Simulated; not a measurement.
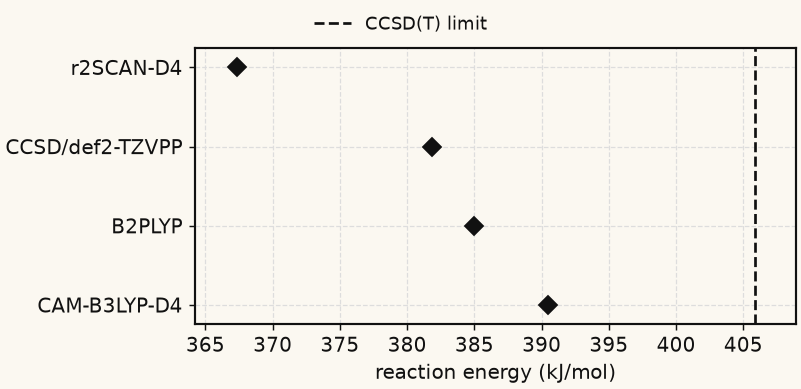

Electronic reaction energy of CH₉NSi₂ (CN[SiH2][SiH3]) → CH₄N (C[NH]) [doublet] + Si₂H₅ ([SiH2][SiH3]) [doublet] (SMILES in brackets) at several levels (functionals in def2-TZVPP unless a basis is named), isolated molecules at PBE0-D4 triple-zeta geometries, minima by their frequencies, no zero-point or thermal terms. The line is frozen-core CCSD(T) at the basis limit (MP2 extrapolated from triple and quadruple zeta, plus CCSD(T) less MP2 in a smaller set). B2PLYP holds a correlation term that converges slowly with the basis, so part of the distance to the limit is basis error. No dispersion term is added to B2PLYP. The distance of CCSD/def2-TZVPP to the limit includes basis error. The limit lies 14.8 kJ/mol from CCSD(T)/def2-TZVPP, so the line itself is uncertain by a part of that.

### What range do the values span, the line included?

From 367.3 kJ/mol (r2SCAN-D4) to 405.8 kJ/mol (CCSD(T) limit).

### What do zero-point energy and temperature add?

Zero-point change −19.9 kJ/mol; at 298.15 K and 1 bar the CCSD(T) limit plus thermal terms gives an enthalpy of reaction of 389.2 and a free energy of 338.0 kJ/mol (harmonic PBE0-D4 modes, ideal gas).

Known limits of this run: one conformer of each flexible molecule.
